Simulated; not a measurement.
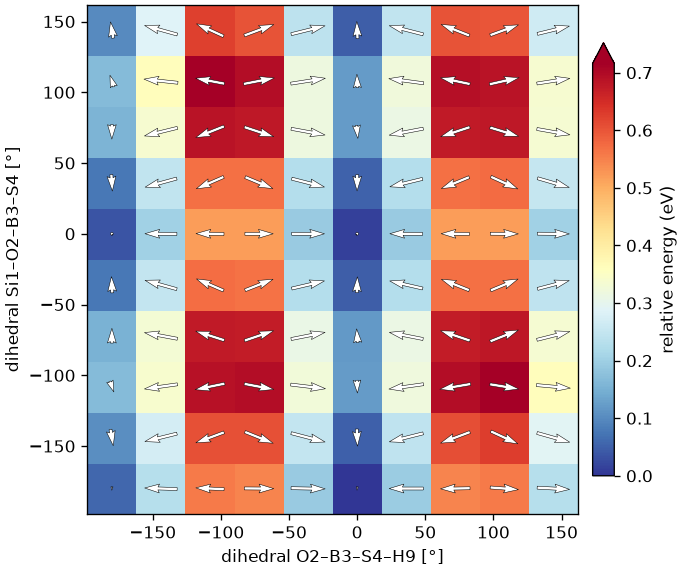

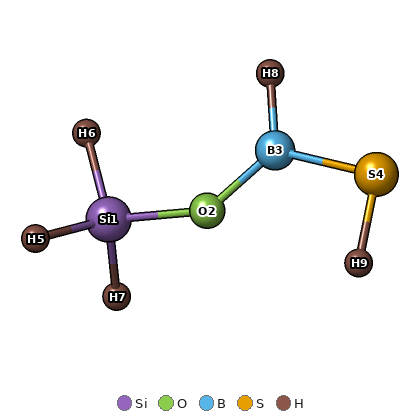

Energy landscape of BH₅OSSi, SMILES [SiH3]OBS. First axis: dihedral O2–B3–S4–H9. Second axis: dihedral Si1–O2–B3–S4. Nothing is relaxed (all other coordinates rigid). Grid: 10 × 10 points. All energies are given in eV relative to the lowest grid point. Computed with RKS PBE0-D4/def2-TZVP.

The picture shows one coloured cell a grid point, arrows along the force (downhill), their lengths compressed, one colour for all values above the top of the scale. The second picture is the structure at the lowest point.

> Summarise what can be read from the map.

The lowest grid point is at dihedral O2–B3–S4–H9 = 0°, dihedral Si1–O2–B3–S4 = −180°. Some other grid points that lie below all their computed neighbours, which need not make them true minima: dihedral O2–B3–S4–H9 = 0°, dihedral Si1–O2–B3–S4 = 0° (0.012 eV higher); dihedral O2–B3–S4–H9 = −180°, dihedral Si1–O2–B3–S4 = 0° (0.036 eV higher); dihedral O2–B3–S4–H9 = −180°, dihedral Si1–O2–B3–S4 = −180° (0.06 eV higher). The highest grid point, dihedral O2–B3–S4–H9 = 108°, dihedral Si1–O2–B3–S4 = −108°, lies 0.72 eV above the lowest.

Each point was launched as `dft run input.yaml --threads 1 --pin off --max-ram 2560MiB --backend cpu --events-out ev --progress --plain --runs-dir out`. The whole map (100 points run) took 8.9 min on 1 thread of INTEL(R) XEON(R) PLATINUM 8581C CPU @ 2.10GHz (Emerald Rapids) (shared host).
